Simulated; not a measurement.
Structure (in its standard cell), the input geometry of an electronic-structure calculation (not necessarily at equilibrium); the starting structure was generated, so it need not be a known form of this composition:

```cif
data_structure
_symmetry_space_group_name_H-M 'P-3m1'
_symmetry_Int_Tables_number 164
_cell_length_a 5.1974
_cell_length_b 5.1974
_cell_length_c 8.0983
_cell_angle_alpha 90.000
_cell_angle_beta 90.000
_cell_angle_gamma 120.000
_cell_volume 189.45
loop_
_atom_site_label
_atom_site_type_symbol
_atom_site_symmetry_multiplicity
_atom_site_Wyckoff_symbol
_atom_site_fract_x
_atom_site_fract_y
_atom_site_fract_z
_atom_site_occupancy
Th1 Th 2 d 0.33333 0.66667 0.24670 1
Te1 Te 1 a 0.00000 0.00000 0.00000 1
Te2 Te 2 d 0.33333 0.66667 0.64700 1
```

**Predict the [210] zone-axis pattern (200 kV, kinematic, B = 0.3 Å²).**

The spots form a rectangular net whose two shortest vectors correspond to d = 8.10 Å and 2.60 Å, 90.0° apart. They are 0 0 1 (itself too weak to see) and -1 2 0. The pattern has symmetry 2mm. Reflections such as 0 0 1, 1 -2 -1, 1 -2 1 are allowed but too weak to see at this display level.

Strongest reflections with d > 0.80 Å, one of each family (|F|² from tabulated Gaussian fits of the electron scattering factors, times a small damping for the curvature of the Ewald sphere):

| hkl | d (Å) | I (strongest = 100) |
| --- | --- | --- |
| 1 -2 0 | 2.599 | 100 |
| 0 0 2 | 4.049 | 35 |
| 2 -4 0 | 1.299 | 23 |
| 0 0 3 | 2.699 | 22 |
| 1 -2 2 | 2.187 | 13 |
| 1 -2 3 | 1.872 | 11 |

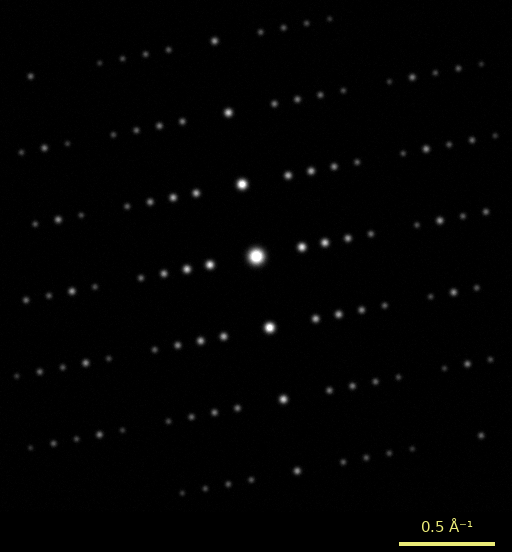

Calculated pattern, seen from the source side with [210] pointing towards the source.

The PBEsol single point behind this (5 atoms in its input) needed 12 s of wall time on 4 threads (processor not recorded). The program was a development build.
